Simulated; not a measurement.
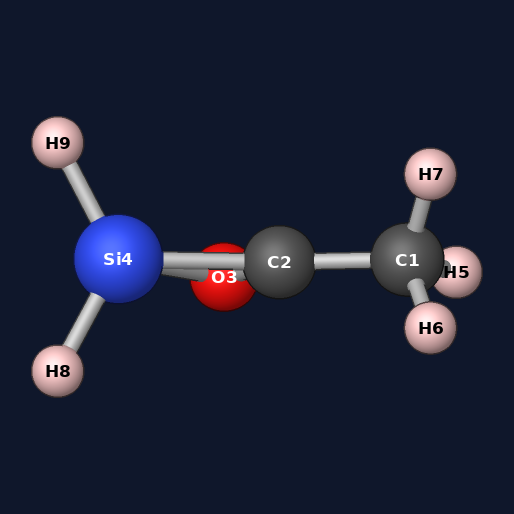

The questions are on Mulliken charges. State: charge +1, singlet. The computed structure is the end point of a PBE0-D4/def2-TZVP optimisation. No frequency run is at hand to confirm it as a minimum. Properties computed with RKS PBE0-D4/def2-TZVP.

Give the Mulliken charges atom by atom.

```csv
atom,value (e)
C1,−0.35
C2,0.19
O3,−0.13
Si4,0.43
H5,0.20
H6,0.21
H7,0.21
H8,0.11
H9,0.11
```

Mulliken values depend strongly on the basis set and can even reverse the polarity of a bond.

The PBE0-D4/def2-TZVP run behind this (9 atoms in its input) took 26 s of wall time on 2 threads of Arm Neoverse V1. The host was shared, and the program was a development build.
